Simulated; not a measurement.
## AlNH6ClF: geometry relaxation

- system: AlNH6ClF
- method: RKS PBE-D4/6-31G*

The input holds or restrains some coordinates. It belongs to a series of runs on one base structure; here: pulled along the bonds that form and break, towards end B.

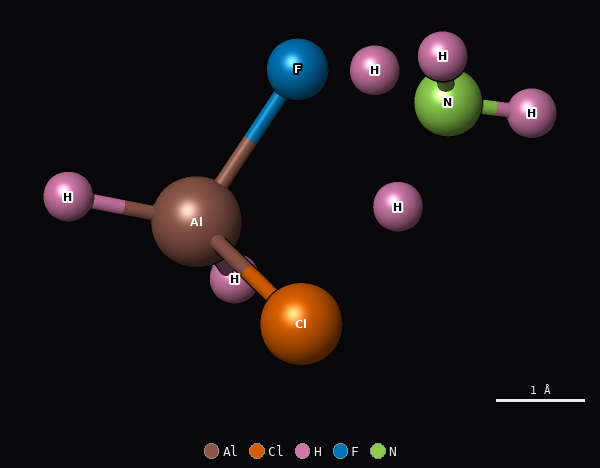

Fig. 1: The structure as given in the input (ball-and-stick view, seen at an oblique angle). Sticks mark near contacts. Bond lengths as drawn: Al–Cl 2.60 Å, Al–F 2.11 Å, Al–H 1.53 Å and H–N 1.01 Å.

### Input file
```yaml
crystal:
  periodic: [false, false, false]
  atoms:
    - { symbol: Al, position_ang: [-1.0332, 0.5439, -1.6439] }
    - { symbol: Cl, position_ang: [0.3556, -1.6094, -1.1996] }
    - { symbol: H, position_ang: [-0.2662, 1.4594, -2.6019] }
    - { symbol: H, position_ang: [-2.5156, 0.2022, -1.8219] }
    - { symbol: H, position_ang: [0.0565, 0.571, 1.0417] }
    - { symbol: F, position_ang: [-0.6842, 1.2043, 0.329] }
    - { symbol: H, position_ang: [0.8183, -1.0956, 0.4144] }
    - { symbol: "N", position_ang: [0.8871, -0.3565, 1.5199] }
    - { symbol: H, position_ang: [0.5477, -0.8792, 2.3106] }
    - { symbol: H, position_ang: [1.8341, -0.0401, 1.6517] }
basis:
  gaussian: { orbitals: "6-31G*" }
hamiltonian:
  xc: pbe
  dispersion: d4
relax:
  f_tol: 0.15
  max_steps: 25
  restrain:
    - { distance: [0, 5], at: 1.78, k: 30.0 }
    - { distance: [4, 7], at: 1.02, k: 30.0 }
    - { distance: [6, 1], at: 1.33, k: 30.0 }
    - { distance: [0, 1], at: 3.53, k: 30.0 }
    - { distance: [4, 5], at: 2.18, k: 30.0 }
    - { distance: [6, 7], at: 2.32, k: 30.0 }
```

Hardware: 2 threads of Arm Neoverse V1, 24 GiB of memory available, shared host.

Run as:
```bash
dft run input.yaml --threads 2 --pin off --max-ram 3072MiB --backend cpu --events-out ev --progress --plain --runs-dir out
```

### What the program printed
```
The last accepted step is kept in [file] (removed where the run ends without a failure and the disk answers)
Engine: dft, aarch64-unknown-linux-gnu
Functional definition: PBE
  parameter kappa = 0.804
  parameter beta = 0.06672455060314922
  exchange = pbe_x(kappa = kappa, mu = beta*pi^2/3)
  correlation = pbe_c(beta = beta)
1019 factors; their error is unknown
mean field evaluation 1: about -23404.8722 eV, gradient 5.8e1 eV
mean field evaluation 2: about -23389.3223 eV, gradient 1.0e2 eV
mean field evaluation 4: about -23411.2217 eV, gradient 4.9e0 eV
mean field evaluation 8: about -23411.2875 eV, gradient 1.5e-1 eV
mean field evaluation 16: about -23411.2516 eV, gradient 9.6e-5 eV
mean field -23411.25162570 eV, -860.3476285280 hartree, gradient 9.5e-6 eV, S^2 0.000000; 0 other end points of the search recorded, 0 dependent functions left out
the calculation of the forces begins
reference -23411.25167324 eV, -860.3476302751 hartree; 26, 26 occupied and 54, 54 virtual orbitals, 1019 factors
relax step   1: F+E_penalty+E_count = -23411.41240217 eV  Δ(F+E_penalty+E_count) = +0.000e0 eV  max|allowed force component| = 3.911e0 eV/Å  E_restraint = 47.62975169 eV  max|allowed force component, restraints' pulls added| = 3.389e1 eV/Å  Δτ_max = 0.0000 Å  (27 SCF iters, accepted)
  distance Al 0 - F 5 = 2.1096 Å
  distance H 4 - N 7 = 1.3337 Å
  distance H 6 - Cl 1 = 1.7559 Å
  distance Al 0 - Cl 1 = 2.6006 Å
  distance H 4 - F 5 = 1.2073 Å
  distance H 6 - N 7 = 1.3316 Å
these checks for a lower state are left out or cut short: starts, cluster_reference, orbital_swaps, neighbouring_geometries, increment
1019 factors; their error is unknown
mean field -23411.08601705 eV, -860.3415425225 hartree, gradient 6.3e-6 eV, S^2 0.000000; 0 other end points of the search recorded, 0 dependent functions left out
the calculation of the forces begins
reference -23411.08606500 eV, -860.3415442846 hartree; 26, 26 occupied and 54, 54 virtual orbitals, 1019 factors
relax step   2: F+E_penalty+E_count = -23411.24173238 eV  Δ(F+E_penalty+E_count) = +1.707e-1 eV  max|allowed force component| = 3.393e0 eV/Å  E_restraint = 19.61481203 eV  max|allowed force component, restraints' pulls added| = 2.135e1 eV/Å  Δτ_max = 0.1936 Å  (34 SCF iters, accepted)
  distance Al 0 - F 5 = 1.9314 Å
  distance H 4 - N 7 = 1.1476 Å
  distance H 6 - Cl 1 = 1.5202 Å
  distance Al 0 - Cl 1 = 2.9585 Å
  distance H 4 - F 5 = 1.5160 Å
  distance H 6 - N 7 = 1.6383 Å
these checks for a lower state are left out or cut short: starts, cluster_reference, orbital_swaps, neighbouring_geometries, increment
1019 factors; their error is unknown
mean field evaluation 32: about -23411.0766 eV, gradient 6.4e-4 eV
mean field -23411.07661527 eV, -860.3411970136 hartree, gradient 4.4e-6 eV, S^2 0.000000; 0 other end points of the search recorded, 0 dependent functions left out
the calculation of the forces begins
reference -23411.07666333 eV, -860.3411987798 hartree; 26, 26 occupied and 54, 54 virtual orbitals, 1019 factors
relax step   3: F+E_penalty+E_count = -23411.22474036 eV  Δ(F+E_penalty+E_count) = +1.699e-2 eV  max|allowed force component| = 2.652e0 eV/Å  E_restraint = 4.51155956 eV  max|allowed force component, restraints' pulls added| = 9.350e0 eV/Å  Δτ_max = 0.1946 Å  (33 SCF iters, accepted)
  distance Al 0 - F 5 = 1.7618 Å
  distance H 4 - N 7 = 0.9642 Å
  distance H 6 - Cl 1 = 1.3363 Å
  distance Al 0 - Cl 1 = 3.2357 Å
  distance H 4 - F 5 = 1.8812 Å
  distance H 6 - N 7 = 1.9716 Å
these checks for a lower state are left out or cut short: starts, cluster_reference, orbital_swaps, neighbouring_geometries, increment
1019 factors; their error is unknown
mean field -23410.95468124 eV, -860.3367160207 hartree, gradient 2.5e-5 eV, S^2 0.000000; 0 other end points of the search recorded, 0 dependent functions left out
the calculation of the forces begins
reference -23410.95472981 eV, -860.3367178056 hartree; 26, 26 occupied and 54, 54 virtual orbitals, 1019 factors
relax step   4: F+E_penalty+E_count = -23411.08765515 eV  Δ(F+E_penalty+E_count) = +1.371e-1 eV  max|allowed force component| = 1.142e0 eV/Å  E_restraint = 0.14318102 eV  max|allowed force component, restraints' pulls added| = 1.597e0 eV/Å  Δτ_max = 0.1943 Å  (28 SCF iters, accepted)
  distance Al 0 - F 5 = 1.7150 Å
  distance H 4 - N 7 = 1.0009 Å
  distance H 6 - Cl 1 = 1.2961 Å
  distance Al 0 - Cl 1 = 3.5042 Å
  distance H 4 - F 5 = 2.1463 Å
  distance H 6 - N 7 = 2.2752 Å
these checks for a lower state are left out or cut short: starts, cluster_reference, orbital_swaps, neighbouring_geometries, increment
1019 factors; their error is unknown
mean field -23411.09891735 eV, -860.3420165999 hartree, gradient 5.2e-6 eV, S^2 0.000000; 0 other end points of the search recorded, 0 dependent functions left out
the calculation of the forces begins
reference -23411.09896567 eV, -860.3420183755 hartree; 26, 26 occupied and 54, 54 virtual orbitals, 1019 factors
relax step   5: F+E_penalty+E_count = -23411.22837226 eV  Δ(F+E_penalty+E_count) = -1.407e-1 eV  max|allowed force component| = 1.767e0 eV/Å  E_restraint = 0.05853577 eV  max|allowed force component, restraints' pulls added| = 1.767e0 eV/Å  Δτ_max = 0.1958 Å  (35 SCF iters, accepted)
  distance Al 0 - F 5 = 1.7376 Å
  distance H 4 - N 7 = 1.0471 Å
  distance H 6 - Cl 1 = 1.3126 Å
  distance Al 0 - Cl 1 = 3.5286 Å
  distance H 4 - F 5 = 2.1677 Å
  distance H 6 - N 7 = 2.2899 Å
these checks for a lower state are left out or cut short: starts, cluster_reference, orbital_swaps, neighbouring_geometries, increment
1019 factors; their error is unknown
mean field -23411.22206382 eV, -860.3465421491 hartree, gradient 2.4e-5 eV, S^2 0.000000; 0 other end points of the search recorded, 0 dependent functions left out
the calculation of the forces begins
reference -23411.22211221 eV, -860.3465439275 hartree; 26, 26 occupied and 54, 54 virtual orbitals, 1019 factors
relax step   6: F+E_penalty+E_count = -23411.35268808 eV  Δ(F+E_penalty+E_count) = -1.243e-1 eV  max|allowed force component| = 1.150e0 eV/Å  E_restraint = 0.03233349 eV  max|allowed force component, restraints' pulls added| = 2.019e-1 eV/Å  Δτ_max = 0.2000 Å  (27 SCF iters, accepted)
  distance Al 0 - F 5 = 1.7398 Å
  distance H 4 - N 7 = 1.0261 Å
  distance H 6 - Cl 1 = 1.3249 Å
  distance Al 0 - Cl 1 = 3.5212 Å
  distance H 4 - F 5 = 2.1751 Å
  distance H 6 - N 7 = 2.3007 Å
these checks for a lower state are left out or cut short: starts, cluster_reference, orbital_swaps, neighbouring_geometries, increment
1019 factors; their error is unknown
mean field -23411.23645363 eV, -860.3470709648 hartree, gradient 6.6e-6 eV, S^2 0.000000; 0 other end points of the search recorded, 0 dependent functions left out
the calculation of the forces begins
reference -23411.23650201 eV, -860.3470727428 hartree; 26, 26 occupied and 54, 54 virtual orbitals, 1019 factors
relax step   7: F+E_penalty+E_count = -23411.36671089 eV  Δ(F+E_penalty+E_count) = -1.402e-2 eV  max|allowed force component| = 1.130e0 eV/Å  E_restraint = 0.03137236 eV  max|allowed force component, restraints' pulls added| = 7.262e-2 eV/Å  Δτ_max = 0.1039 Å  (29 SCF iters, accepted)
  distance Al 0 - F 5 = 1.7397 Å
  distance H 4 - N 7 = 1.0233 Å
  distance H 6 - Cl 1 = 1.3259 Å
  distance Al 0 - Cl 1 = 3.5222 Å
  distance H 4 - F 5 = 2.1760 Å
  distance H 6 - N 7 = 2.3009 Å
1019 factors; their error is unknown
mean field evaluation 64: about -23411.2724 eV, gradient 1.6e-1 eV
```

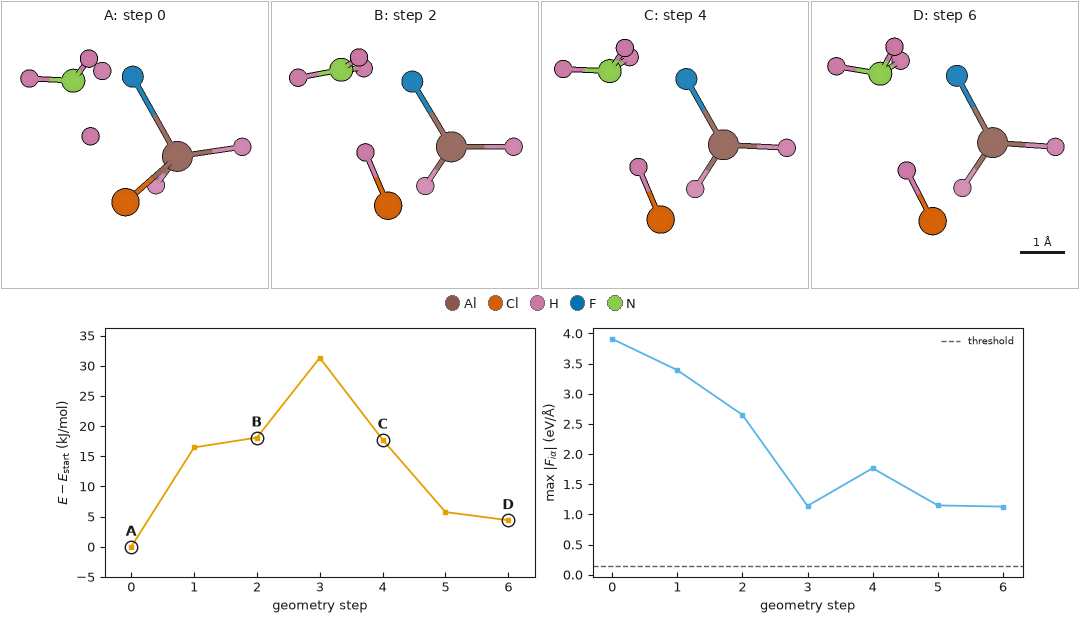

Fig. 2: Frames of the restrained relaxation (ball-and-stick view, seen at a tilt) above the curves, on which the letters mark them (the first geometry is step 0 here and step 1 in the log).

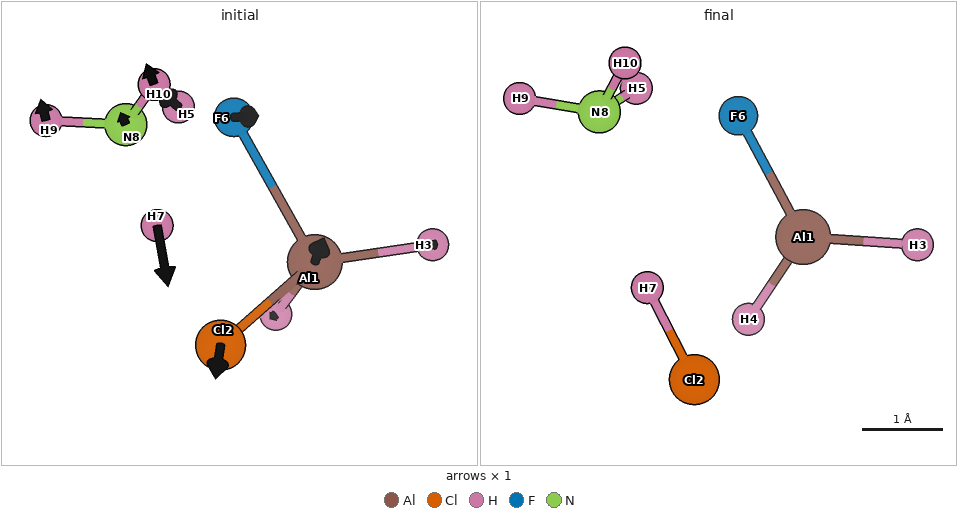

Fig. 3: Before (left) and after (right) the restrained relaxation, at one scale (ball-and-stick view, seen at a tilt). The black arrows give the displacements, at true length. Over 6 geometry steps the energy rises by 4.41 kJ/mol. Largest force component: 3.9 eV/Å at the start, 1.1 eV/Å at the end. H7 moves most after the best rigid fit: 0.81 Å. By element the largest moves are H 0.81 Å, F 0.55 Å, Cl 0.54 Å, Al 0.46 Å, N 0.18 Å. Among the contacts that change: Al1–Cl2 2.601 → 3.522 Å, Cl2–H7 1.756 → 1.326 Å, Al1–F6 2.110 → 1.740 Å, H5–N8 1.334 → 1.023 Å. New bonds form: Cl2–H7 (1.76 → 1.33 Å), H5–N8 (1.33 → 1.02 Å). Among the angles that change: H3–Al1–F6 108.4° → 115.6°, H4–Al1–F6 109.8° → 115.6°, H3–Al1–H4 123.1° → 128.2°. (Atoms are counted from 1 in the order of the input.)

```
mean field -23411.23645363 eV, -860.3470709648 hartree, gradient 1.3e-5 eV, S^2 0.000000; 1 other end points of the search recorded, 0 dependent functions left out
the calculation of the forces begins
reference -23411.23650201 eV, -860.3470727428 hartree; 26, 26 occupied and 54, 54 virtual orbitals, 1019 factors
Total energy: -23411.36675927 eV, -860.3518596088 hartree
Atom 0 at    -1.236004     0.950595    -1.567941 Å, force     0.275199     0.213275     1.130383 eV/Å
Atom 1 at     0.551870    -2.078845    -1.390317 Å, force    -0.085773     0.283091     0.173738 eV/Å
Atom 2 at    -0.198490     1.480602    -2.654961 Å, force     0.006773     0.004675    -0.000908 eV/Å
Atom 3 at    -2.569917     0.112899    -1.804797 Å, force    -0.009854    -0.002155    -0.000767 eV/Å
Atom 4 at     0.303441     0.494610     1.424345 Å, force    -0.130609     0.137548    -0.107982 eV/Å
Atom 5 at    -1.006128     1.554598     0.047299 Å, force    -0.090727    -0.469536    -1.049982 eV/Å
Atom 6 at     0.851470    -1.646741    -0.173136 Å, force    -0.013246     0.265245     0.284496 eV/Å
Atom 7 at     0.918427    -0.282723     1.678668 Å, force     0.039610    -0.455417    -0.487157 eV/Å
Atom 8 at     0.549002    -0.696841     2.538921 Å, force    -0.003230     0.003367     0.035584 eV/Å
Atom 9 at     1.836430     0.111846     1.901919 Å, force     0.011857     0.019908     0.022594 eV/Å
Dipole moment:     0.112591     0.211553     0.466950 e Å
```

### Trajectory as extended XYZ (Å, eV, eV/Å), 7 frames, from step=1 to step=7
```
10
Properties=species:S:1:pos:R:3:forces:R:3 step=1 energy=-23411.41240
Al   -1.0332    0.5439   -1.6439    1.3946  -0.6865   2.6609
Cl    0.3556   -1.6094   -1.1996   -0.7277   1.0095  -0.3837
H    -0.2662    1.4594   -2.6019    0.6369   0.5051  -0.4748
H    -2.5156    0.2022   -1.8219   -0.8581  -0.3480   0.0833
H     0.0565    0.5710    1.0417    1.0663  -1.2410   0.5610
F    -0.6842    1.2043    0.3290   -0.4906  -0.3989  -1.8563
H     0.8183   -1.0956    0.4144    0.1945   1.5380   2.4702
N     0.8871   -0.3565    1.5199   -1.7569  -0.1736  -3.9111
H     0.5477   -0.8792    2.3106   -0.1586  -0.3788   0.6292
H     1.8341   -0.0401    1.6517    0.6996   0.1741   0.2213
10
Properties=species:S:1:pos:R:3:forces:R:3 step=2 energy=-23411.24173
Al   -1.1132    0.7037   -1.6149    1.1803   0.0960   3.3547
Cl    0.4669   -1.7490   -1.1249   -0.3085   0.8552   0.3210
H    -0.2572    1.4710   -2.6108    0.7254   0.4578  -0.6909
H    -2.5325    0.1992   -1.8215   -0.9795  -0.5020  -0.0786
H     0.1493    0.4894    1.1272    1.5734  -1.4305   1.3783
F    -0.7743    1.2589    0.2036   -0.5703  -0.6237  -2.4648
H     0.7977   -1.1903    0.2497   -0.0905   0.6074   0.6862
N     0.8702   -0.2672    1.6012   -1.6961   0.1606  -3.3933
H     0.5465   -0.8819    2.3280   -0.3045  -0.0525   0.6278
H     1.8468   -0.0339    1.6623    0.4702   0.4317   0.2594
10
Properties=species:S:1:pos:R:3:forces:R:3 step=3 energy=-23411.22474
Al   -1.1834    0.8368   -1.5962    0.6532   0.2847   2.1694
Cl    0.5404   -1.8555   -1.0963   -0.3129   0.1114  -0.5604
H    -0.2458    1.4754   -2.6230    0.6303   0.3197  -0.6658
H    -2.5472    0.1890   -1.8248   -0.8616  -0.5150  -0.1678
H     0.2552    0.4182    1.2572   -1.8717   2.0180  -1.0665
F    -0.8802    1.3314    0.0673   -0.2415  -0.4067  -1.3169
H     0.7970   -1.3104    0.0965    0.0928   0.5737   0.9697
N     0.8655   -0.1767    1.7081    1.8165  -2.6516   0.0237
H     0.5423   -0.8825    2.3419   -0.2839  -0.0787   0.4666
H     1.8563   -0.0257    1.6694    0.3787   0.3444   0.1479
10
Properties=species:S:1:pos:R:3:forces:R:3 step=4 energy=-23411.08765
Al   -1.2690    0.9546   -1.6394    0.3766   0.0028   1.0380
Cl    0.5805   -1.9857   -1.1777   -0.2827  -0.1453  -0.7911
H    -0.2151    1.4849   -2.6809    0.1369   0.0966  -0.2388
H    -2.6007    0.1513   -1.8590   -0.2762  -0.1399  -0.1280
H     0.2770    0.5059    1.4291   -0.4357   0.4866  -0.2176
F    -0.9959    1.4479   -0.0197   -0.0541  -0.2020  -0.5678
H     0.8246   -1.4560   -0.0202    0.1463   0.6498   1.1424
N     0.9128   -0.1489    1.8400    0.4207  -0.9989  -0.5379
H     0.5770   -0.9139    2.4050   -0.0858   0.0818   0.1800
H     1.9089   -0.0401    1.7227    0.0540   0.1685   0.1208
10
Properties=species:S:1:pos:R:3:forces:R:3 step=5 energy=-23411.22837
Al   -1.2469    0.9287   -1.6147    0.2379   0.2617   1.1203
Cl    0.5671   -2.0847   -1.3316   -0.1973   0.1602  -0.2312
H    -0.2195    1.4916   -2.6941    0.0348  -0.0260  -0.0048
H    -2.6120    0.1518   -1.8752    0.0000  -0.0466   0.0006
H     0.2807    0.5543    1.4901    0.6200  -0.6148   0.4626
F    -1.0035    1.4858    0.0130   -0.0914  -0.4284  -1.0153
H     0.7990   -1.5358   -0.1620    0.1141   0.3849   0.7290
N     0.9177   -0.2431    1.7244    0.6771  -0.6664   0.2607
H     0.5909   -0.8127    2.5626    0.3719   1.1887  -1.1821
H     1.9267    0.0641    1.8876   -1.7670  -0.2133  -0.1398
10
Properties=species:S:1:pos:R:3:forces:R:3 step=6 energy=-23411.35269
Al   -1.2481    0.9581   -1.5806    0.3269   0.2209   1.1500
Cl    0.5983   -2.0328   -1.3699   -0.1163   0.1893   0.1357
H    -0.2148    1.4956   -2.6693   -0.0070  -0.0052  -0.0024
H    -2.5896    0.1317   -1.8202    0.0018  -0.0073   0.0050
H     0.2940    0.5165    1.4378   -0.0030   0.0095  -0.0027
F    -1.0063    1.5536    0.0361   -0.1198  -0.4602  -1.0517
H     0.8378   -1.7233   -0.1042   -0.0011   0.4164   0.2340
N     0.9137   -0.2663    1.6748    0.0679  -0.5936  -0.4529
H     0.5629   -0.7302    2.5203    0.0273   0.2002  -0.0425
H     1.8523    0.0971    1.8751   -0.1769   0.0301   0.0275
10
Properties=species:S:1:pos:R:3:forces:R:3 step=7 energy=-23411.36671
Al   -1.2360    0.9506   -1.5679    0.2752   0.2133   1.1304
Cl    0.5519   -2.0788   -1.3903   -0.0858   0.2831   0.1737
H    -0.1985    1.4806   -2.6550    0.0068   0.0047  -0.0009
H    -2.5699    0.1129   -1.8048   -0.0099  -0.0022  -0.0008
H     0.3034    0.4946    1.4243   -0.1306   0.1375  -0.1080
F    -1.0061    1.5546    0.0473   -0.0907  -0.4695  -1.0500
H     0.8515   -1.6467   -0.1731   -0.0132   0.2652   0.2845
N     0.9184   -0.2827    1.6787    0.0396  -0.4554  -0.4872
H     0.5490   -0.6968    2.5389   -0.0032   0.0034   0.0356
H     1.8364    0.1118    1.9019    0.0119   0.0199   0.0226
```

### Results in brief

| quantity | value |
| --- | --- |
| outcome | converged under the restraints of the input |
| total energy | −23411.3668 eV |
| mean-field energy | −23411.2365 eV |
| largest force (length of the vector) at the end, held atoms and coordinates included | 1.183 eV/Å |
| wall time | 14 s (CPU time 28 s) |
| peak memory | 0.15 GiB |
